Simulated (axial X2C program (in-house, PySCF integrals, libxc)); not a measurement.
**AtFe⁺: relativistic diatomic calculation**

- system: AtFe⁺, single determinant with M_S = 1 and |Λ| = 0.
- method: HF, spin-free X2C-1e, At dyall-cv3z, Fe dyall-cv3z (cores contracted) (axial X2C program (in-house, PySCF integrals, libxc))

### Input file
```
{"zs": [85, 26], "q": 1, "bas": ["dyall-cv3z", "dyall-cv3z"], "levels": ["PBE0", "HF", "TPSSh"], "cc": true, "r0": 2.63, "thr": -1.0, "nmax": 90, "npts": 10, "nst": 2, "ntry": 6}
```

The line is the task of a batch: nuclear charges, charge, bases, the levels to run, a first guess of the distance and further settings. This report covers HF without spin-orbit coupling. The log is that of the reference distance 2.57 Å.

Launched within a batch (the task file carries these settings):
```bash
python <driver script> task.json out
```

### Output
```
spin-free X2C-1e  HF
basis functions 256  fitting functions 1417  grid points 5802
iter        total energy     max residual
   1     -24138.453806828     5.94e-01
   2     -24138.503403617     9.79e-03
   3     -24138.506066742     8.31e-03
   4     -24138.506864713     5.71e-03
   5     -24138.507419554     3.89e-03
   6     -24138.507932078     3.90e-03
   7     -24138.508206189     4.18e-03
   8     -24138.507718124     3.82e-03
   9     -24138.505988724     1.55e-03
  10     -24138.505931664     1.00e-03
  11     -24138.505951845     3.24e-04
  12     -24138.505954371     1.62e-04
  13     -24138.505954702     6.64e-05
  14     -24138.505954823     1.72e-05
  15     -24138.505954848     1.05e-05
  16     -24138.505954852     5.42e-06
  17     -24138.505954852     1.72e-06
converged
one-electron -33866.27176710  Coulomb 9742.43483272  exact exchange -469.72024076  xc functional 0.00000000  nuclear repulsion 455.05122029
correlated 14  virtual 286  natural virtual 89  E(MP2) -0.345248600  MP2 remainder -0.030766116
iter   CCSD correlation   residual
   1     -0.313969472   1.26e-01
   2     -0.323261004   5.93e-02
   3     -0.326731239   2.92e-02
   4     -0.327280604   1.37e-02
   5     -0.327635413   6.50e-03
   6     -0.327714351   2.85e-03
   7     -0.327732504   1.25e-03
   8     -0.327744819   5.16e-04
   9     -0.327738279   2.42e-04
  10     -0.327740529   1.14e-04
  11     -0.327738901   6.57e-05
  12     -0.327739237   3.82e-05
  13     -0.327738794   2.10e-05
  14     -0.327738648   9.72e-06
  15     -0.327738638   5.29e-06
(T) -0.011740506284004894  T1 0.0332  D1 0.0791  max T2 0.081
```

### The points of the curve

| R (Å) | E (hartree) | dipole (D; origin at the first atom, positive when the second is positive) | highest filled (eV) | lowest empty (eV) |
| --- | --- | --- | --- | --- |
| 2.416 | −24138.497718 | 11.02 | −14.53 | −7.23 |
| 2.493 | −24138.503213 | 11.53 | −14.42 | −7.10 |
| 2.570 | −24138.505955 | 12.05 | −14.31 | −6.96 |
| 2.660 | −24138.506541 | 12.63 | −14.18 | −6.77 |
| 2.750 | −24138.505115 | 13.16 | −14.06 | −6.57 |

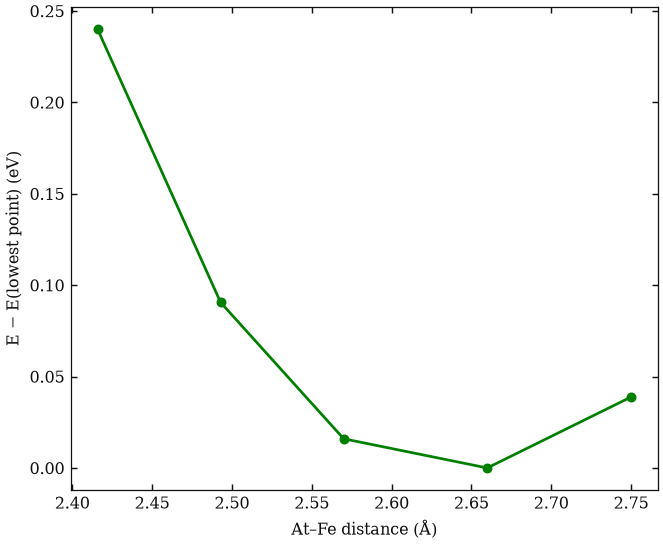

Energy at 5 bond lengths, for one set of occupations held fixed; the line joins the points. A polynomial of degree 3 through 5 points gives rₑ = 2.637 Å, ωₑ = 213.0 cm⁻¹ and Bₑ = 0.05489 cm⁻¹. The whole curve lies above At + Fe⁺, so the molecule isn't bound against them at this level.

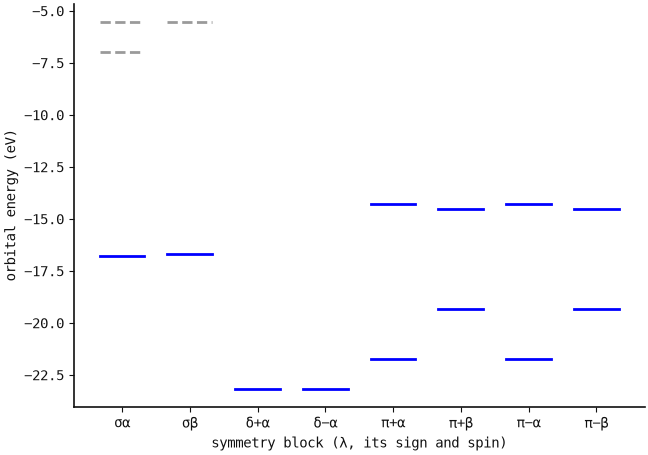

Orbital energies near the frontier at 2.57 Å, filled (solid) and empty (dashed); a label such as π−α means λ = −1 and α spin. The highest filled orbital (π+α; 92 % At p, 4 % Fe p) lies at −14.31 eV, the lowest empty one (σα; 38 % Fe d, 36 % At p) at −6.96 eV.

### Key numbers

- outcome: converged
- bond length rₑ: 2.637 Å
- ωₑ: 213.0 cm⁻¹
- energy at the minimum: −24138.50661 hartree
- depth below the fragments: −2.89 eV
- largest ⟨S²⟩ along the curve: 2.54
- hardware: 1 thread of Intel Xeon @ 2.90GHz (Ice Lake), 64 GiB of memory available, shared host
- wall time: 5.2 s

### Notes

Hartree–Fock lacks correlation, so it usually binds too weakly. ⟨S²⟩ reaches 2.54 where a pure state of this multiplicity has 2.00, so the determinant is spin-contaminated. Limits: 5 of the 10 points asked for were kept.
